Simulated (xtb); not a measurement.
Polarizability calculation, with input and output: CCl2FGeN

The run: polarizability calculation of CCl2FGeN, SMILES N#[C][Ge]([F])([Cl])[Cl]. Method and program: PTB (xtb 6.7.1 later snapshot).

The geometry comes from this level: PBE0-D4/def2-TZVP.

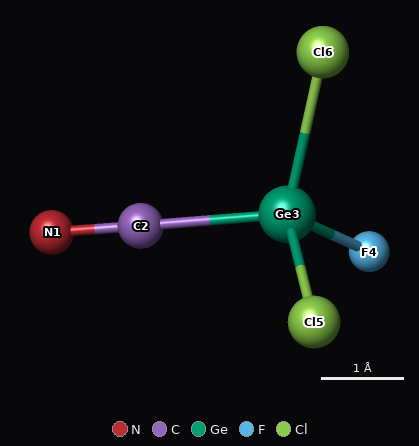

Figure 1. The input geometry (ball-and-stick view, seen at a tilt; atoms are numbered from 1 in the order of the input). Sticks mark near contacts.

## The input (mol.xyz)
```
6
start
N      1.69220000    -1.60320000     1.06260000
C      0.91690000    -0.90820000     0.57370000
Ge    -0.34650000     0.27030000    -0.22730000
F     -1.61620000    -0.70130000    -0.83090000
Cl     0.53110000     1.29690000    -1.83580000
Cl    -1.13540000     1.58150000     1.21140000
```

Launch command:
```bash
xtb mol.xyz --ptb --chrg 0 --alpha > run.log
```

## What the program printed
```
* xtb version 6.7.1
   ID    Z sym.   atoms
    1    7 N      1
    2    6 C      2
    3   32 Ge     3
    4    9 F      4
    5   17 Cl     5, 6

           -------------------------------------------------
          |                Calculation Setup                |
           -------------------------------------------------

          program call               : xtb mol.xyz --ptb --chrg 0 --alpha
          coordinate file            : mol.xyz
          omp threads                :                     1

           -------------------------------------------------
          |                      P T B                      |
           -------------------------------------------------

                              @@@ @

          ...................................................
          :                      SETUP                      :
          :.................................................:
          :  # atomic orbitals                  78          :
          :  # shells                           30          :
          :  # electrons                        34          :
          :  # open shells                       0          :
          :  max. iterations                     2          :
          :  Hamiltonian                       PTB          :
          :  PC potential                    false          :
          :  electronic temp.          300.0000000     K    :
          :  -> integral cutoff          0.2500000E+02      :
          :  verbosity level                     2          :
          ...................................................

          --- Calculation progress: ---
              1st iteration...
              2nd iteration...
          --- Two-step SCF done. ---

           -------------------------------------------------
          |                Property Printout                |
           -------------------------------------------------

    * Orbital Energies and Occupations

         #    Occupation            Energy/Eh            Energy/eV
      -------------------------------------------------------------
         1        2.0000           -1.3431558             -36.5491
       ...           ...                  ...                  ...
         5        2.0000           -0.8396507             -22.8481
         6        2.0000           -0.6465609             -17.5938
         7        2.0000           -0.6130359             -16.6816
         8        2.0000           -0.6125349             -16.6679
         9        2.0000           -0.5596145             -15.2279
        10        2.0000           -0.5376998             -14.6316
        11        2.0000           -0.5061837             -13.7740
        12        2.0000           -0.4905792             -13.3493
        13        2.0000           -0.4892882             -13.3142
        14        2.0000           -0.4849696             -13.1967
        15        2.0000           -0.4765337             -12.9671
        16        2.0000           -0.4757968             -12.9471
        17        2.0000           -0.4701344             -12.7930 (HOMO)
        18                          0.0350825               0.9546 (LUMO)
        19                          0.0424624               1.1555
        20                          0.0831156               2.2617
        21                          0.1167136               3.1759
        22                          0.1346216               3.6632
        23                          0.1422814               3.8717
        24                          0.1742177               4.7407
        25                          0.2040487               5.5524
        26                          0.2119143               5.7665
        27                          0.2141231               5.8266
        28                          0.2163492               5.8872
       ...                                ...                  ...
        78                        261.0547269            7103.6607
      -------------------------------------------------------------
                  HL-Gap            0.5052169 Eh           13.7477 eV
             Fermi-level            0.0000000 Eh            0.0000 eV

    * Atomic partial charges (q)     Shell populations (p)
    ------------------------------------------------------------------------------------
      #  sym   q                     1          2          3          4          5
    ------------------------------------------------------------------------------------
      1  N    -0.01295               0.98962    0.44881    2.49168    0.99216    0.09068
      2  C    -0.09624               0.68936    0.33354    2.08954    0.79883    0.18497
      3  Ge    0.46038               0.66803    0.15408    1.37647    0.45558    0.88547
      4  F    -0.29796               1.33049    0.48169    3.90885    1.56232    0.01462
      5  Cl   -0.02663               1.29867    0.49986    4.03602    1.15930    0.03278
      6  Cl   -0.02659               1.29868    0.49986    4.03599    1.15928    0.03278
    ------------------------------------------------------------------------------------
      total:   0.00000

Wiberg/Mayer (AO) data.
largest (>0.10) Wiberg bond orders for each atom

 ---------------------------------------------------------------------------
     #   Z sym  total        # sym  WBO       # sym  WBO       # sym  WBO
 ---------------------------------------------------------------------------
     1   7      2.977 --     2      2.854
     2   6      3.832 --     1      2.854     3      0.929
     3  32      3.888 --     6      0.966     5      0.966     4      0.961
                             2      0.929
     4   9      1.060 --     3      0.961
     5  17      1.081 --     3      0.966
     6  17      1.081 --     3      0.966
 ---------------------------------------------------------------------------

Topologies differ in total number of bonds
Writing topology from bond orders to xtbtopo.mol

 --------------------------------------
    Molecular dipole moment (a.u.)
    X        Y        Z
 --------------------------------------
   -0.0406   0.5857  -0.0760
 --------------------------------------
    Total dipole moment (a.u. / Debye):
    0.5920   1.5047

 --------------------------------------
    Molecular quadrupole tensor: (a.u.)
         X         Y         Z
    X   -1.8909
    Y    2.1132    0.1528
    Z   -4.3349    1.5001    1.7380

 --------------------------------------
    Numerical polarizability tensor: (a.u.)
         X         Y         Z
    X   49.5345   -7.9462   -1.1628
    Y   -7.9462   52.4801   -4.2961
    Z   -1.1628   -4.2961   52.7388
 --------------------------------------
    Total isotropic dipole polarizability (a.u. / Å³):
   51.5845   7.6440

------------------------------------------------------------------------
------------------------------------------------------------------------
 total:
 *  cpu-time:     0 d,  0 h,  0 min,  0.042 sec
 * ratio c/w:     0.999 speedup
 SCF:
 *  cpu-time:     0 d,  0 h,  0 min,  0.040 sec
 * ratio c/w:     0.999 speedup
```

## Standard error
```
normal termination of xtb
```

## Results in brief

```csv
quantity,value
outcome,converged
electrons treated,34
HOMO,−12.79 eV
LUMO,0.95 eV
dipole moment,1.50 D
hardware,"1 thread of Arm Neoverse N1, 24 GiB of memory available, shared host"
peak memory,0.077 GiB
```
